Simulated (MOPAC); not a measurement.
**PM7 run of C2H4F3GaO (SMILES FC(F)(F)C[O][GaH2])**

What is the adiabatic ionisation energy of C2H4F3GaO at PM7? 

The results are computed with MOPAC 23.2.5.

## Step 1: The structure to begin with

The species is C2H4F3GaO (11 atoms), meant as a singlet with charge 0. SMILES: `FC(F)(F)C[O][GaH2]`. All atoms were displaced at random from a relaxed shape. The run starts from this shape.

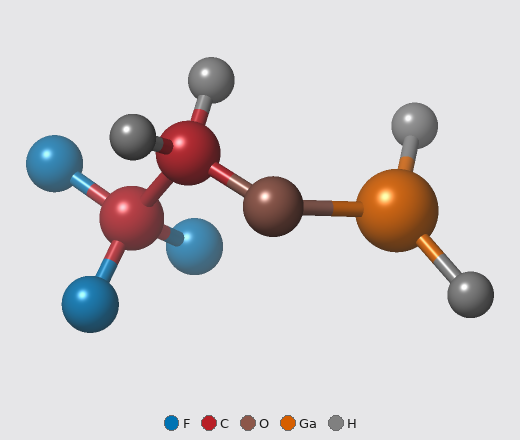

Viewed from a chosen angle; fluorine blue, carbon red, oxygen brown, gallium orange, hydrogen grey.

## Step 2: A geometry optimisation at PM7

Contents of c2h4f3gao.mop:

```
GNORM=0.05 PRECISE BONDS CHARGE=0 EF CYCLES=300 DISP PM7 THREADS=1 AUX(PRECISION=6)
PM7 optimise

F      0.414525    -0.981306     2.051035
C     -0.277164    -1.049053     0.917013
F     -1.295165    -1.900071     1.120851
F      0.512432    -1.643421    -0.001589
C     -0.789787     0.286151     0.439699
O      0.268659     1.134637     0.126891
Ga     1.113946     1.111924    -1.445691
H     -1.434864     0.087205    -0.436554
H     -1.371944     0.700991     1.252810
H      2.452529     1.889264    -1.447511
H      0.359978     0.368197    -2.607485
```

Command:

```sh
mopac c2h4f3gao.mop
```

c2h4f3gao.out:

```text
MOPAC v23.2.5
PM7 CALCULATION RESULTS
[...]
 *  GNORM      - EXIT WHEN GRADIENT NORM DROPS BELOW 0.050
[...]
           Empirical Formula: C2 H4 O F3 Ga  =    11 atoms
      MOLECULAR POINT GROUP   :   C1
[...]
 CYCLE:     1 TIME:   0.008 TIME LEFT:  2.00D  GRAD.:   111.162 HEAT: -211.3490
[...]
 CYCLE:    68 TIME:   0.000 TIME LEFT:  2.00D  GRAD.:     0.031 HEAT: -222.6349
[...]
     SCF FIELD WAS ACHIEVED
[...]
                              SUM =       -222.63488 KCAL/MOL = FINAL HEAT OF FORMATION
          TOTAL ENERGY            =      -2053.33124 EV
          ELECTRONIC ENERGY       =      -6445.26405 EV
          CORE-CORE REPULSION     =       4391.93281 EV
          COSMO AREA              =        132.09 SQUARE ANGSTROMS
          COSMO VOLUME            =        123.15 CUBIC ANGSTROMS
          GRADIENT NORM           =          0.03083          =       0.00930 PER ATOM
          IONIZATION POTENTIAL    =         10.334171 EV
          HOMO LUMO ENERGIES (EV) =        -10.334  0.521
          NO. OF FILLED LEVELS    =         21
          MOLECULAR WEIGHT        =        170.7832         POINT GROUP:  C1
[...]
              NET ATOMIC CHARGES AND DIPOLE CONTRIBUTIONS
  ATOM NO.   TYPE          CHARGE      No. of ELECS.   s-Pop       p-Pop
    1          F          -0.194193        7.1942     1.96703     5.22716
    2          C           0.493895        3.5061     1.21549     2.29062
    3          F          -0.209027        7.2090     1.96724     5.24179
    4          F          -0.246379        7.2464     1.95961     5.28676
    5          C           0.053974        3.9460     1.08792     2.85810
    6          O          -0.711093        6.7111     1.82666     4.88443
    7         Ga           0.414640        2.5854     1.20231     1.38305
    8          H           0.135050        0.8650     0.86495
    9          H           0.158157        0.8418     0.84184
   10          H           0.061269        0.9387     0.93873
   11          H           0.043707        0.9563     0.95629
 DIPOLE           X         Y         Z       TOTAL
 POINT-CHG.    -0.097     0.419    -2.582     2.618
 HYBRID         0.061    -0.469     0.589     0.755
 SUM           -0.036    -0.050    -1.993     1.994
[...]
 * JOB ENDED NORMALLY *
[...]
```

Wall time 0.32 s (1 thread of Arm Neoverse N1, shared host).

Step by step:

```tsv
step	energy from the first frame kept (eV)	largest force (eV/Å)
0	0.0000	2.7615
3	-0.2302	1.1889
6	-0.2938	0.8238
9	-0.3138	0.7767
12	-0.3297	0.2051
15	-0.3361	0.0895
18	-0.3432	0.1467
21	-0.3560	0.1471
24	-0.3713	0.1815
27	-0.3958	0.4356
30	-0.4222	0.1847
33	-0.4369	0.1487
36	-0.4589	0.2230
39	-0.4810	0.1511
42	-0.4882	0.0422
45	-0.4886	0.0317
48	-0.4891	0.0186
51	-0.4893	0.0144
54	-0.4894	0.0077
57	-0.4894	0.0033
60	-0.4894	0.0011
63	-0.4894	0.0024
66	-0.4894	0.0037
67	-0.4894	0.0007
```

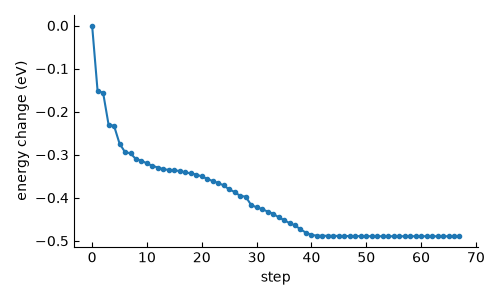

Energy along the run.

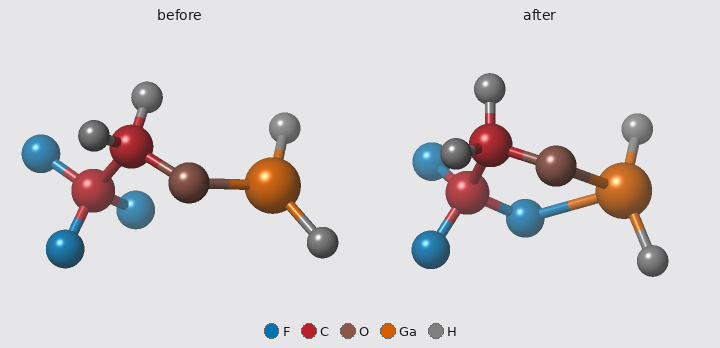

Before and after, at one scale.

After the run. Bond lengths: F1–C2 1.325 Å, C2–F3 1.328 Å, C2–F4 1.355 Å, C2–C5 1.564 Å, C5–O6 1.352 Å, F4–Ga7 2.142 Å, O6–Ga7 1.883 Å, C5–H8 1.110 Å, C5–H9 1.111 Å, Ga7–H10 1.520 Å, Ga7–H11 1.522 Å. Some angles: F1–C2–F3 105.1°, F1–C2–F4 103.6°, F1–C2–C5 116.8°, F3–C2–F4 103.5°, F3–C2–C5 116.8°, F4–C2–C5 109.5°, C2–F4–Ga7 115.5°, C2–C5–O6 106.8°, C5–O6–Ga7 121.7°, F4–Ga7–O6 75.2°.

## Step 3: The doublet cation: a structure relaxation at PM7

Contents of job.mop:

```
PM7 CYCLES=300 DISP GNORM=0.05 UHF DOUBLET CHARGE=1 AUX(PRECISION=9) THREADS=1
C2H4F3GaO charge 1

F      0.392534 +1    -1.059607 +1     2.012994 +1
C     -0.225655 +1    -0.876382 +1     0.855505 +1
F     -0.963197 +1    -1.966691 +1     0.680203 +1
F      0.763963 +1    -1.012852 +1    -0.059903 +1
C     -0.941681 +1     0.498731 +1     0.649440 +1
O     -0.060009 +1     1.307293 +1     0.018535 +1
Ga     1.064570 +1     0.669779 +1    -1.350588 +1
H     -1.869852 +1     0.369567 +1     0.054194 +1
H     -1.181391 +1     0.970756 +1     1.626713 +1
H      2.452892 +1     1.156654 +1    -0.968671 +1
H      0.232938 +1     0.100114 +1    -2.490588 +1
```

Command:

```sh
mopac job.mop
```

job.out:

```text
MOPAC v23.2.5
PM7 CALCULATION RESULTS
[...]
 *  GNORM      - EXIT WHEN GRADIENT NORM DROPS BELOW 0.050
[...]
           Empirical Formula: C2 H4 O F3 Ga  =    11 atoms
      MOLECULAR POINT GROUP   :   C1
[...]
 CYCLE:     1 TIME:   0.008 TIME LEFT:  2.00D  GRAD.:   100.850 HEAT:-0.7809700
[...]
 CYCLE:    68 TIME:   0.008 TIME LEFT:  2.00D  GRAD.:     0.034 HEAT: -12.61182
[...]
     SCF FIELD WAS ACHIEVED
[...]
                              SUM =        -12.61182 KCAL/MOL = FINAL HEAT OF FORMATION
          TOTAL ENERGY            =      -2044.22291 EV
          ELECTRONIC ENERGY       =      -6418.75364 EV
          CORE-CORE REPULSION     =       4374.53073 EV
          COSMO AREA              =        134.51 SQUARE ANGSTROMS
          COSMO VOLUME            =        124.87 CUBIC ANGSTROMS
          GRADIENT NORM           =          0.03439          =       0.01037 PER ATOM
          IONIZATION POTENTIAL    =         16.961143 EV
          ALPHA SOMO LUMO (EV)    =        -17.051 -4.992
          BETA  SOMO LUMO (EV)    =        -16.961 -7.852
          NO. OF ALPHA ELECTRONS  =         21
          NO. OF BETA  ELECTRONS  =         20
          MOLECULAR WEIGHT        =        170.7832         POINT GROUP:  Cs
[...]
              NET ATOMIC CHARGES AND DIPOLE CONTRIBUTIONS
  ATOM NO.   TYPE          CHARGE      No. of ELECS.   s-Pop       p-Pop
    1          F          -0.114903        7.1149     1.96865     5.14625
    2          C           0.496128        3.5039     1.17303     2.33084
    3          F          -0.114578        7.1146     1.96865     5.14593
    4          F          -0.241261        7.2413     1.95735     5.28391
    5          C          -0.174979        4.1750     1.11050     3.06448
    6          O          -0.146387        6.1464     1.89338     4.25301
    7         Ga           0.496807        2.5032     1.27907     1.22412
    8          H           0.275481        0.7245     0.72452
    9          H           0.275478        0.7245     0.72452
   10          H           0.124061        0.8759     0.87594
   11          H           0.124152        0.8758     0.87585
 DIPOLE           X         Y         Z       TOTAL
 POINT-CHG.    -1.305     4.079    -0.979     4.393
 HYBRID         0.041    -0.292     0.121     0.319
 SUM           -1.264     3.786    -0.858     4.083
[...]
                    (S**2)  =    0.756460
[...]
 * JOB ENDED NORMALLY *
[...]
```

It took 0.32 s on 1 thread of Arm Neoverse N1, shared host.

Steps, from the record of the run:

```tsv
step	energy from the first frame kept (eV)	largest force (eV/Å)
0	0.0000	2.6319
3	-0.2498	3.0287
6	-0.3713	1.1562
9	-0.4211	0.5774
12	-0.4548	0.4123
15	-0.4758	0.1860
18	-0.4976	0.1613
21	-0.5040	0.0822
24	-0.5064	0.0701
27	-0.5084	0.0373
30	-0.5100	0.0419
33	-0.5113	0.0328
36	-0.5122	0.0262
39	-0.5127	0.0103
42	-0.5128	0.0058
45	-0.5128	0.0025
48	-0.5128	0.0046
51	-0.5128	0.0125
54	-0.5129	0.0223
57	-0.5130	0.0035
60	-0.5130	0.0016
63	-0.5130	0.0019
66	-0.5130	0.0010
67	-0.5130	0.0007
```

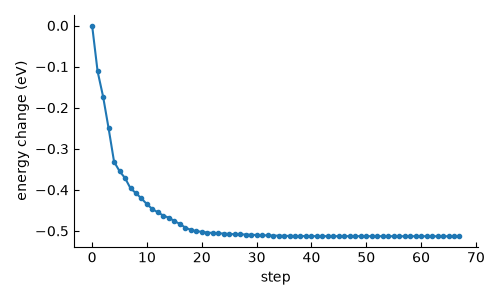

Energy along the run.

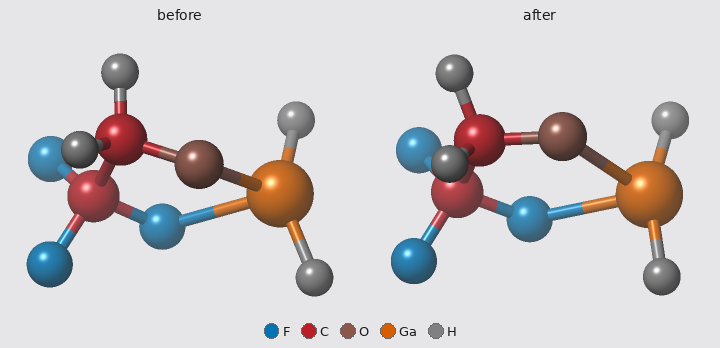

Before and after, at one scale.

After the run. Bond lengths: F1–C2 1.319 Å, C2–F3 1.319 Å, C2–F4 1.360 Å, C2–C5 1.542 Å, C5–O6 1.331 Å, F4–Ga7 2.085 Å, O6–Ga7 2.093 Å, C5–H8 1.143 Å, C5–H9 1.143 Å, Ga7–H10 1.525 Å, Ga7–H11 1.525 Å. Some angles: F1–C2–F3 107.6°, F1–C2–F4 104.4°, F1–C2–C5 115.7°, F3–C2–F4 104.4°, F3–C2–C5 115.7°, F4–C2–C5 108.1°, C2–F4–Ga7 124.6°, C2–C5–O6 111.9°, C5–O6–Ga7 123.2°, F4–Ga7–O6 72.2°.

## Step 4: What came out

Level: PM7.

| quantity | value |
| --- | --- |
| run 1, PM7: total energy at the end | -75.45853 Eh |
| run 1, PM7: dipole moment | 1.99 D |
| run 1, PM7: HOMO energy | -10.33 eV |
| run 1, PM7: LUMO energy | 0.52 eV |
| run 1, PM7: HOMO–LUMO gap | 10.86 eV |
| run 1, PM7: dispersion energy | -1.88 kJ/mol |
| run 1, PM7: heat of formation | -222.6 kcal/mol |
| doublet cation: total energy at the end | -75.12381 Eh |
| doublet cation: HOMO energy (over α and β) | -16.96 eV |
| doublet cation: LUMO energy (over α and β) | -7.85 eV |
| doublet cation: dispersion energy | -1.97 kJ/mol |
| doublet cation: heat of formation | -12.6 kcal/mol |
| doublet cation: ⟨S²⟩ | 0.756 |
| adiabatic ionisation energy (to the doublet cation, no zero-point term) | 9.107 eV |

What this shows: The adiabatic ionisation energy (to the doublet cation, no zero-point term) is 9.11 eV (210 kcal/mol). The optimisation (run 1, PM7) took 67 steps and changed the energy by -0.489 eV. The optimisation (doublet cation) took 67 steps and changed the energy by -0.513 eV.
